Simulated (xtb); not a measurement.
# CH2Cl3Si (SMILES [CH2][Si](Cl)(Cl)Cl) at 4 levels

Wanted: a comparison of 4 runs (GFN-FF, GFN2-xTB, GFN0-xTB, GFN1-xTB) of CH2Cl3Si. 

The results are computed with xtb 6.7.1.

2 further runs of the same task are left out: 2 set aside as unsound or not needed.

**1. Starting point**

The species is CH2Cl3Si (7 atoms), meant as a doublet with charge 0. As SMILES, `[CH2][Si](Cl)(Cl)Cl`. Geometry: relaxed at PBE0-D4/def2-TZVP.

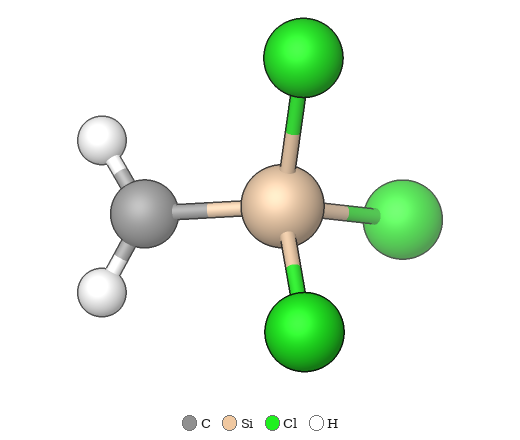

The structure, seen from a chosen angle (carbon grey, silicon light orange, chlorine green, hydrogen white).

**2. Energy and gradient at GFN-FF (run 1)**

Input file .CHRG:

```
0
```

Input file .UHF:

```
1
```

Input file start.xyz:

```xyz
7

C     -0.22690     0.72320     0.88900
Si     0.14600    -0.40220    -0.48720
Cl     1.32540    -1.93140     0.15620
Cl    -1.55990    -1.20630    -1.26400
Cl     1.10130     0.60280    -1.97750
H     -0.29050     0.37100     1.91260
H     -0.43400     1.77500     0.72510
```

Command:

```
$ xtb --gfnff --grad -- start.xyz > run.log 2> xtb.err
```

Output:

```text
* xtb version 6.7.1
[...]
         ::                     SUMMARY                     ::
         :::::::::::::::::::::::::::::::::::::::::::::::::::::
         :: total energy              -0.603842047040 Eh    ::
         :: gradient norm              0.039817601198 Eh/a0 ::
         ::.................................................::
         :: bond energy               -0.635054220355 Eh    ::
         :: angle energy               0.013681913077 Eh    ::
         :: torsion energy             0.000147164437 Eh    ::
         :: repulsion energy           0.041187313244 Eh    ::
         :: electrostat energy        -0.018622217189 Eh    ::
         :: dispersion energy         -0.005158069157 Eh    ::
         :: HB energy                 -0.000000008112 Eh    ::
         :: XB energy                  0.000000000000 Eh    ::
         :: bonded atm energy         -0.000023922986 Eh    ::
         :: external energy            0.000000000000 Eh    ::
         :: add. restraining           0.000000000000 Eh    ::
         :: total charge               0.000000000000 e     ::
[...]
molecular dipole:
                 x           y           z       tot (Debye)
 q only:       -0.219       0.624       0.765       2.570
           -------------------------------------------------
          | TOTAL ENERGY               -0.603842047040 Eh   |
          | GRADIENT NORM               0.039817601198 Eh/α |
           -------------------------------------------------
########################################################################
[WARNING] Runtime exception occurred
-1- gfnff_setup: Could not read topology file.
########################################################################
[...]
```

Standard error:

```text
normal termination of xtb
```

Run time: 0.06 s. Hardware: 1 thread of Intel Xeon Platinum 8259CL at 2.50GHz (Skylake/Cascade Lake), shared host.

**3. Energy and gradient at GFN2-xTB (run 2)**

Input file coord:

```
$coord
     -0.428778857678      1.366649933329      1.679966524792  c
      0.275900014195     -0.760047847324     -0.920674567918  si
      2.504643005579     -3.649817037102      0.295175220667  cl
     -2.947783781804     -2.279576624136     -2.388613821527  cl
      2.081155381050      1.139126907924     -3.736933411447  cl
     -0.548965439204      0.701088392236      3.614290185959  h
     -0.820141138088      3.354263871211      1.370240412966  h
$end
```

Command:

```
$ xtb coord -v --dipole -c 0 --uhf 1 --grad > run.log 2> xtb.err
```

Output (excerpt; [...] marks lines left out):

```text
* xtb version 6.7.1
[...]
          :  # basis functions                  46          :
[...]
          :  # electrons                        31          :
[...]
          :  Hamiltonian                  GFN2-xTB          :
[...]
          :  net charge                          0          :
          :  unpaired electrons                  1          :
[...]
   *** convergence criteria satisfied after 16 iterations ***
[...]
         ::                     SUMMARY                     ::
         :::::::::::::::::::::::::::::::::::::::::::::::::::::
         :: total energy             -18.574562452056 Eh    ::
         :: gradient norm              0.028544051273 Eh/a0 ::
         :: HOMO-LUMO gap              5.462947849797 eV    ::
         ::.................................................::
         :: HOMO orbital eigv.       -10.585520014265 eV    ::
         :: LUMO orbital eigv.        -5.122572164468 eV    ::
         ::.................................................::
         :: SCC energy               -18.648589219466 Eh    ::
         :: -> isotropic ES            0.030120563790 Eh    ::
         :: -> anisotropic ES         -0.001524573958 Eh    ::
         :: -> anisotropic XC          0.004122060991 Eh    ::
         :: -> dispersion             -0.007016237220 Eh    ::
         :: repulsion energy           0.074026767410 Eh    ::
         :: add. restraining           0.000000000000 Eh    ::
         :: total charge               0.000000000000 e     ::
[...]
        16        1.0000           -0.3890107             -10.5855 (HOMO)
        17                         -0.1882511              -5.1226 (LUMO)
[...]
molecular dipole:
                 x           y           z       tot (Debye)
 q only:       -0.267       0.647       0.795
   full:       -0.213       0.519       0.639       2.161
molecular quadrupole (traceless):
[...]
          | TOTAL ENERGY              -18.574562452056 Eh   |
          | GRADIENT NORM               0.028544051273 Eh/α |
          | HOMO-LUMO GAP               5.462947849797 eV   |
           -------------------------------------------------
[...]
```

Standard error:

```text
normal termination of xtb
```

Run time: 0.097 s. Hardware: 1 thread of Intel Xeon Platinum 8259CL at 2.50GHz (Skylake/Cascade Lake), shared host.

Run 3 isn't shown in full; the table further down has it.

**4. Energy and forces at GFN1-xTB (run 4)**

coord is that of step 3.

Command:

```
$ xtb coord --json --grad --uhf 1 --gfn 1 > coord.out 2> xtb.err
```

Output:

```text
* xtb version 6.7.1
[...]
          :  # basis functions                  48          :
[...]
          :  # electrons                        31          :
[...]
          :  Hamiltonian                  GFN1-xTB          :
[...]
          :  net charge                          0          :
          :  unpaired electrons                  1          :
[...]
   *** convergence criteria satisfied after 10 iterations ***
[...]
         ::                     SUMMARY                     ::
         :::::::::::::::::::::::::::::::::::::::::::::::::::::
         :: total energy             -17.932531561538 Eh    ::
         :: gradient norm              0.025055028203 Eh/a0 ::
         :: HOMO-LUMO gap              6.473820599304 eV    ::
         ::.................................................::
         :: SCC energy               -18.019795966081 Eh    ::
         :: -> electrostatic           0.003624923121 Eh    ::
         :: repulsion energy           0.091056889536 Eh    ::
         :: dispersion energy         -0.003792484994 Eh    ::
         :: halogen bond corr.         0.000000000000 Eh    ::
         :: add. restraining           0.000000000000 Eh    ::
         :: total charge               0.000000000000 e     ::
         :::::::::::::::::::::::::::::::::::::::::::::::::::::
[...]
        16        1.0000           -0.3852404             -10.4829 (HOMO)
        17                         -0.1473318              -4.0091 (LUMO)
[...]
     #   Z sym  total        # sym  WBO       # sym  WBO       # sym  WBO
 ---------------------------------------------------------------------------
     1   6 c    3.260 --     2 si   1.183     6 h    0.963     7 h    0.963
     2  14 si   5.167 --     3 cl   1.313     5 cl   1.312     4 cl   1.303
                             1 c    1.183
     3  17 cl   1.420 --     2 si   1.313
     4  17 cl   1.434 --     2 si   1.303
     5  17 cl   1.420 --     2 si   1.312
     6   1 h    1.003 --     1 c    0.963
     7   1 h    1.003 --     1 c    0.963
 ---------------------------------------------------------------------------
[...]
          | TOTAL ENERGY              -17.932531561538 Eh   |
          | GRADIENT NORM               0.025055028203 Eh/α |
          | HOMO-LUMO GAP               6.473820599304 eV   |
           -------------------------------------------------
[...]
```

Standard error:

```text
normal termination of xtb
```

Wall time 0.097 s (1 thread of Intel Xeon Platinum 8259CL at 2.50GHz (Skylake/Cascade Lake), shared host).

**5. All runs side by side**

```
run     level  energy (Eh)  dipole moment (D)  dispersion energy (kJ/mol)  largest force (eV/Å)  wall time
  1    GFN-FF    -0.603842               2.57                      -13.54                 1.174     0.06 s
  2  GFN2-xTB   -18.574562               2.16                      -18.42                 0.979    0.097 s
  3  GFN0-xTB   -17.910528               1.95                       -7.04                 0.349    0.072 s
  4  GFN1-xTB   -17.932532               2.22                       -9.96                 1.131    0.097 s
```

**6. Summary of results**

| quantity | value |
| --- | --- |
| run 4: total energy | -17.93253 Eh |
| run 4: dipole moment | 2.22 D |
| run 4: HOMO energy (partly filled) | -10.48 eV |
| run 4: LUMO energy | -4.01 eV |
| run 4: dispersion energy | -9.96 kJ/mol |
| run 4: largest force on an atom | 1.131 eV/Å |

In words: The dipole moment (its size) runs from 1.95 D (GFN0-xTB) to 2.57 D (GFN-FF). Force-field and semi-empirical energies have zeros of their own, so their totals don't compare. All runs together took 0.33 s, the longest 0.097 s.
